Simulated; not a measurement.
# Ru: boundaries ranked by energy

Which of these boundaries of Ru costs least, and does the order hold when functional or mesh changes?

Calculated with an electronic-structure code: Kohn-Sham DFT, PBE, PAW (set soft_2), plane waves; cutoff 420 eV, fermi-dirac smearing of 0.1 eV. Each cell was relaxed with PBE at fixed cell edges, then solved at the other levels. Its free energy less that of as many atoms of bulk Ru (13.661 Å³ an atom, mesh 23×23×13) is divided by the area of its two boundaries. Cutoffs: 420 eV for PBE and PBEsol; 500 eV for r2SCAN.

(11-22) twin boundary in hcp Ru, as built: Two grains of Ru, one the mirror image of the other in the boundary plane, two boundaries a cell; of 6 trial joints (lateral shifts, openings, close atoms taken out) the lowest after a short relaxation with the MACE-MP-0b2 potential was kept (shift [0, 0] of the surface cell, opening 0.00 Å, one of each pair under 1.88 Å removed), then its atoms and the cell's length along the normal were relaxed with that potential. Lattice constants are starting values near those of PBE.

(10-12) twin boundary in hcp Ru, as built: Two grains of Ru, one the mirror image of the other in the boundary plane, two boundaries a cell; of 6 trial joints (lateral shifts, openings, close atoms taken out) the lowest after a short relaxation with the MACE-MP-0b2 potential was kept (shift [0, 0] of the surface cell, opening 0.00 Å, one of each pair under 1.88 Å removed), then its atoms and the cell's length along the normal were relaxed with that potential. Lattice constants are starting values near those of PBE.

**Cells**

```
                           cell  atoms  area (Å²)                    k-mesh  gain on relaxing (J/m²)
(10-11) twin boundary in hcp Ru     40      26.52  7×7×2 (relaxed on 5×5×1)                    0.667
(11-22) twin boundary in hcp Ru     72      47.67  5×7×2 (relaxed on 3×5×1)                    0.042
(11-21) twin boundary in hcp Ru     64      42.23  4×8×2 (relaxed on 3×5×1)                    0.046
(10-12) twin boundary in hcp Ru     54      34.53  6×7×2 (relaxed on 4×5×1)                    0.217
(10-13) twin boundary in hcp Ru     70      44.80  4×7×2 (relaxed on 3×5×1)                    0.103
(20-21) twin boundary in hcp Ru     72      48.20  4×7×2 (relaxed on 3×4×1)                    0.235
```

**Boundary energy**

In J/m²:

| cell | PBE | PBE, denser mesh | r2SCAN | PBEsol |
| --- | --- | --- | --- | --- |
| (10-11) twin boundary in hcp Ru | 0.663 | 0.660 | 0.858 | - |
| (11-22) twin boundary in hcp Ru | 0.745 | 0.744 | 0.880 | 0.993 |
| (11-21) twin boundary in hcp Ru | 1.058 | 1.057 | 1.265 | 1.395 |
| (10-12) twin boundary in hcp Ru | 1.340 | 1.333 | 1.550 | 1.732 |
| (10-13) twin boundary in hcp Ru | 1.374 | 1.368 | 1.523 | 1.688 |
| (20-21) twin boundary in hcp Ru | 1.505 | 1.500 | 1.770 | 1.956 |

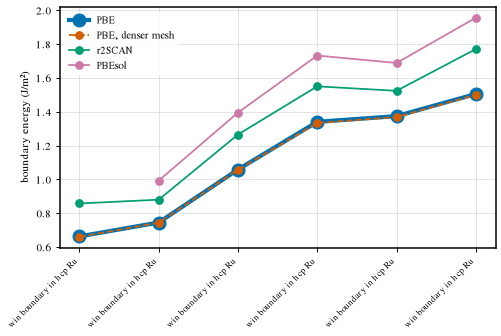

Boundary energy by cell, in the order found with PBE.

**Findings**

With PBE the lowest is (10-11) twin boundary in hcp Ru (0.66 J/m²) and the highest (20-21) twin boundary in hcp Ru (1.50 J/m²), a ratio of 2.27. PBE on a denser mesh shifts the values by -0.01 to -0.00 J/m² over 6 cells and reverses no pair. r2SCAN shifts the values by +0.13 to +0.27 J/m² over 6 cells and reverses 1 of the 15 pairs. PBEsol shifts the values by +0.25 to +0.45 J/m² over 5 cells and reverses 1 of the 10 pairs. A pair counts as reversed only if it differs by over 0.02 J/m² at both levels.

Limits: The lattice constant is the typed one for every functional. Cells and bulk are sampled on unlike meshes, and thin cells carry size effects; differences of a few hundredths of a J/m² aren't resolved. These are free energies under a smearing of 0.1 eV, whose entropy term isn't removed. Each joint was picked among a few trials by a machine-learned potential, which also set the length along the normal. In some runs the program notes that positions were snapped to a detected symmetry and the atoms just miss a symmetry operation.

Wall times in the study that this comes from, which may hold more runs than are used here (Ru), all on 1 × NVIDIA H100 80GB HBM3 with 6 threads of AMD EPYC 7R13 (Zen 3), shared host:

| run | level | atoms | k-mesh | cutoff | runs | wall time |
| --- | --- | --- | --- | --- | --- | --- |
| SCF | PBE | 2 to 72 | 3×4×1 to 23×23×13 | 420 eV | 24 | 2.6 to 19 s each |
| relaxation of atoms | PBE | 40 to 72 | 3×4×1 to 5×5×1 | 420 eV | 6 | 11 to 20 s each |
| SCF and DOS | PBE | 40 to 72 | 4×7×2 to 7×7×2 | 420 eV | 6 | 16 to 27 s each |
| SCF | r2SCAN | 2 to 72 | 4×7×2 to 23×23×13 | 500 eV | 12 | 2.9 to 29 s each |
| SCF | PBEsol | 2 to 72 | 4×7×2 to 23×23×13 | 420 eV | 10 | 2.3 to 14 s each |

[Logs are printed without paths, hosts, clocks, repeated set-up lines and the standing remarks that a program may print on its own settings, such as how far it seeks lower states.]

[Hosts, paths, dates, database ids (printed as entryN), source tags and the programs' standing remarks are cut or masked in the printed files.]
